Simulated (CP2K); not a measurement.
# C2H6N2Si (SMILES C/N=C1\N[SiH2]1) at AM1

Aim: the energy difference between two shapes of C2H6N2Si at AM1, from 2 runs. 

The calculation is run with CP2K 2026.2.

1 further run of the same task is left out (it didn't finish).

### Step 1. The molecule

C2H6N2Si has 11 atoms, charge 0, and is taken as a singlet. SMILES: `C/N=C1\N[SiH2]1`. Geometry: relaxed at GFN2-xTB.

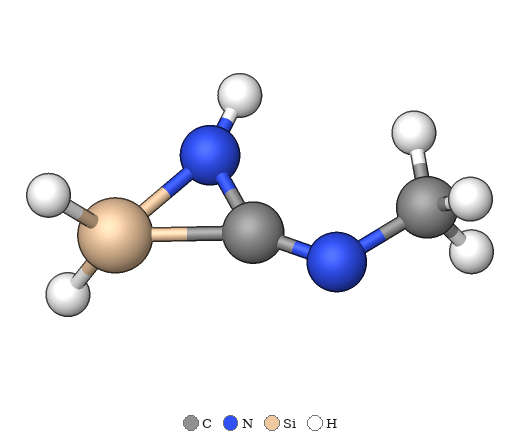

The structure, seen from a chosen angle (carbon grey, nitrogen blue, silicon light orange, hydrogen white).

### Step 2. Energy and forces at AM1

File qs.inp:

```
&GLOBAL
 PROJECT_NAME qs
 RUN_TYPE ENERGY_FORCE
 PRINT_LEVEL MEDIUM
&END

&FORCE_EVAL
 METHOD Quickstep
 &DFT
  CHARGE 0
  MULTIPLICITY 1
  # Quickstep
  &QS
   METHOD AM1
   EPS_DEFAULT 1.0E-10
   &SE
    &COULOMB
     CUTOFF [angstrom] 50
     RC_RANGE [angstrom] 0
    &END
    &EXCHANGE
     CUTOFF [angstrom] 50
     RC_RANGE [angstrom] 0
    &END
   &END
  &END
  &POISSON
   PERIODIC NONE
   POISSON_SOLVER ANALYTIC
  &END
  # SCF settings
  &SCF
   SCF_GUESS ATOMIC
   EPS_SCF 1.0E-06
   MAX_SCF 100
   ADDED_MOS 8
   &DIAGONALIZATION
    ALGORITHM STANDARD
   &END
   &MIXING
    METHOD DIRECT_P_MIXING
    ALPHA 0.4
   &END
  &END
  &PRINT
   &MOMENTS
    PERIODIC F
    REFERENCE COM
    MAX_MOMENT 1
   &END
   &MO ON
    ENERGIES T
    OCCUPATION_NUMBERS T
    NDIGITS 6
    &EACH
     QS_SCF 0
    &END
    ADD_LAST NUMERIC
   &END
   &HIRSHFELD OFF
   &END
  &END
 &END
 &SUBSYS
  # box in angstrom
  &CELL
   ABC [angstrom] 21.9 18.7 19.7
   PERIODIC NONE
  &END
  &COORD
   C      8.921425     8.700995    10.876940
   N      9.965275     8.218635    10.000860
   C     11.043225     8.831385     9.883340
   N     11.685155     9.970935    10.354920
   Si    12.747275     9.164015     9.243080
   H      8.835325     8.017325    11.724040
   H      9.088755     9.716395    11.255690
   H      7.982635     8.675905    10.322460
   H     11.405995    10.682675    11.012340
   H     13.917365     8.536385     9.836140
   H     12.963195     9.843705     7.975960
  &END
 &END
 # extra output
 &PRINT
  &FORCES ON
  &END
 &END
&END
```

The run is started by

```
$ OMP_NUM_THREADS=1 cp2k.psmp -i qs.inp > qs.out 2>&1
```

Standard output (excerpt; [...] marks lines left out):

```text
CP2K| version string:                                       CP2K version 2026.2
[...]
 GLOBAL| Method name                                                        CP2K
[...]
 GLOBAL| Run type                                                   ENERGY_FORCE
[...]
                             - Atoms:                                         11
[...]
                             - Spherical basis functions:                     26
[...]
 Number of electrons:                                                         28
[...]
     1 P_Mix/Diag. 0.40E+00    0.0     0.77423781       -22.9724028232 -2.30E+01
[...]
    18 DIIS/Diag.  0.86E-07    0.0     0.00000034       -30.6790756244 -4.72E-12
  *** SCF run converged in    18 steps ***
  Core-core repulsion energy [eV]:                           1979.23568485570399
  Core Hamiltonian energy [eV]:                             -1312.49117658766272
  Two-electron integral energy [eV]:                        -3003.12922289614471
  Electronic energy [eV]:                                   -2814.05578803573508
  Total energy [eV]:                                         -834.82010318003108
  Atomic reference energy [eV]:                               836.70502032084869
  Heat of formation [kcal/mol]:                                43.46722532889105
[...]
 SE_DIPOLE| Moment [Debye]         -2.13734177      -1.45728801       0.01761412
 SE_DIPOLE| Derivative [a.u.]       0.00000000       0.00000000       0.00000000
 ENERGY| Total FORCE_EVAL ( QS ) energy [hartree]            -30.679075624406266
 FORCES| Atomic forces [hartree/bohr]
 FORCES|   Atom     x               y               z               |f|
 FORCES|      1  1.90026009E-02 -7.67539340E-03 -1.49932800E-02   2.53930886E-02
 FORCES|      2 -5.13395174E-02 -2.52633126E-02  8.28159976E-03   5.78149281E-02
 FORCES|      3  6.22508401E-02  3.32108698E-02 -8.25914397E-03   7.10376127E-02
 FORCES|      4  3.06534375E-03  1.36692721E-02  8.54580987E-03   1.64096373E-02
 FORCES|      5 -2.18386659E-02  1.29083785E-02  2.03170203E-02   3.25013057E-02
 FORCES|      6 -8.97114762E-04 -1.36335708E-02  1.72692733E-02   2.20206010E-02
 FORCES|      7  1.21233015E-03  1.71604785E-02  7.03728791E-03   1.85869629E-02
 FORCES|      8 -1.89398316E-02  1.30420006E-04 -1.23016056E-02   2.25845906E-02
 FORCES|      9  6.67010286E-03 -2.22985444E-02 -1.96489766E-02   3.04597708E-02
 FORCES|     10 -5.61471139E-04 -2.87057011E-03 -4.95824919E-03   5.75670545E-03
 FORCES|     11  1.37538305E-03 -5.33802761E-03 -1.28973566E-03   5.66123974E-03
 FORCES| Sum     6.93889390E-16  8.18789481E-16 -6.52256027E-16
 FORCES| Total atomic force                                       1.25592063E-15
[...]
```

Run time: 0.49 s. Hardware: 1 thread of Arm Neoverse N1, shared host; peak memory 0.14 GiB.

### Step 3. The distorted shape at the same level

File qs.inp:

```
&GLOBAL
   PROJECT qs
   RUN_TYPE ENERGY_FORCE
   PRINT_LEVEL MEDIUM
&END GLOBAL
&FORCE_EVAL
   METHOD QS
   &DFT
      &QS
         METHOD AM1
         EPS_DEFAULT 1.0E-10
         &SE
            &COULOMB
               CUTOFF [angstrom] 50
               RC_RANGE [angstrom] 0
            &END COULOMB
            &EXCHANGE
               CUTOFF [angstrom] 50
               RC_RANGE [angstrom] 0
            &END EXCHANGE
         &END SE
      &END QS
      &POISSON
         PERIODIC NONE
         POISSON_SOLVER ANALYTIC
      &END POISSON
      &SCF
         SCF_GUESS ATOMIC
         EPS_SCF 1.0E-06
         MAX_SCF 100
         ADDED_MOS 8
         &DIAGONALIZATION
            ALGORITHM STANDARD
         &END DIAGONALIZATION
         &MIXING
            METHOD DIRECT_P_MIXING
            ALPHA 0.4
         &END MIXING
      &END SCF
      &PRINT
         &MOMENTS
            PERIODIC F
            REFERENCE COM
            MAX_MOMENT 1
         &END MOMENTS
         &MO ON
            ENERGIES T
            OCCUPATION_NUMBERS T
            NDIGITS 6
            &EACH
               QS_SCF 0
            &END EACH
            ADD_LAST NUMERIC
         &END MO
         &HIRSHFELD OFF
         &END HIRSHFELD
      &END PRINT
   &END DFT
   &SUBSYS
      &CELL
         ABC 21.9 18.6 19.9
         PERIODIC NONE
      &END CELL
      &COORD
         C      8.907432     8.818690    10.725508
         N      9.840604     8.283380    10.001790
         C     10.956396     8.752038     9.937136
         N     11.578823    10.021970    10.438504
         Si    12.655482     9.242642     9.285956
         H      8.680118     7.978688    11.889634
         H      9.078014     9.656480    11.298492
         H      8.010148     8.523356    10.300552
         H     11.385400    10.621312    11.134051
         H     13.889851     8.560102     9.960455
         H     12.922696     9.906654     8.010365
      &END COORD
   &END SUBSYS
   &PRINT
      &FORCES ON
      &END FORCES
   &END PRINT
&END FORCE_EVAL
```

The run is started by

```
$ OMP_NUM_THREADS=1 cp2k.psmp qs.inp > qs.out
```

Standard output (excerpt; [...] marks lines left out):

```text
CP2K| version string:                                       CP2K version 2026.2
[...]
 GLOBAL| Method name                                                        CP2K
[...]
 GLOBAL| Run type                                                   ENERGY_FORCE
[...]
                             - Atoms:                                         11
[...]
                             - Spherical basis functions:                     26
[...]
 Number of electrons:                                                         28
[...]
     1 P_Mix/Diag. 0.40E+00    0.0     0.69307274       -22.9025075958 -2.29E+01
[...]
    17 DIIS/Diag.  0.17E-06    0.0     0.00000056       -30.5800048014 -8.29E-12
  *** SCF run converged in    17 steps ***
  Core-core repulsion energy [eV]:                           1990.66606099120168
  Core Hamiltonian energy [eV]:                             -1313.13608326105896
  Two-electron integral energy [eV]:                        -3019.30845343129477
  Electronic energy [eV]:                                   -2822.79030997670634
  Total energy [eV]:                                         -832.12424898550478
  Atomic reference energy [eV]:                               836.70502032084869
  Heat of formation [kcal/mol]:                               105.63510485514060
[...]
 SE_DIPOLE| Moment [Debye]         -1.97864441      -1.07701833       0.26666864
 SE_DIPOLE| Derivative [a.u.]       0.00000000       0.00000000       0.00000000
 ENERGY| Total FORCE_EVAL ( QS ) energy [hartree]            -30.580004801373811
[...]
```

Run time: 0.48 s. Hardware: 1 thread of Arm Neoverse N1, shared host; peak memory 0.14 GiB.

### Step 4. What came out

At AM1:

| quantity | value |
| --- | --- |
| first shape: total energy | -30.67908 Eh |
| first shape: dipole moment | 2.59 D |
| first shape: HOMO energy | -9.11 eV |
| first shape: LUMO energy | -0.23 eV |
| first shape: HOMO–LUMO gap | 8.88 eV |
| first shape: heat of formation at this unrelaxed shape | 43.5 kcal/mol |
| first shape: largest force on an atom | 3.653 eV/Å |
| distorted shape: total energy | -30.58000 Eh |
| distorted shape: dipole moment | 2.27 D |
| distorted shape: HOMO energy | -8.85 eV |
| distorted shape: LUMO energy | -0.25 eV |
| distorted shape: HOMO–LUMO gap | 8.60 eV |
| distorted shape: heat of formation at this unrelaxed shape | 105.6 kcal/mol |
| distorted shape: largest force on an atom | 11.189 eV/Å |
| energy change with the atoms displaced | 2.696 eV |

With the atoms displaced the energy rises by 2.70 eV (260 kJ/mol). The first shape isn't relaxed at this level, so the change isn't measured from a minimum. The largest force (first shape) is 3.65 eV/Å: the shape isn't a stationary point for this species at this level.
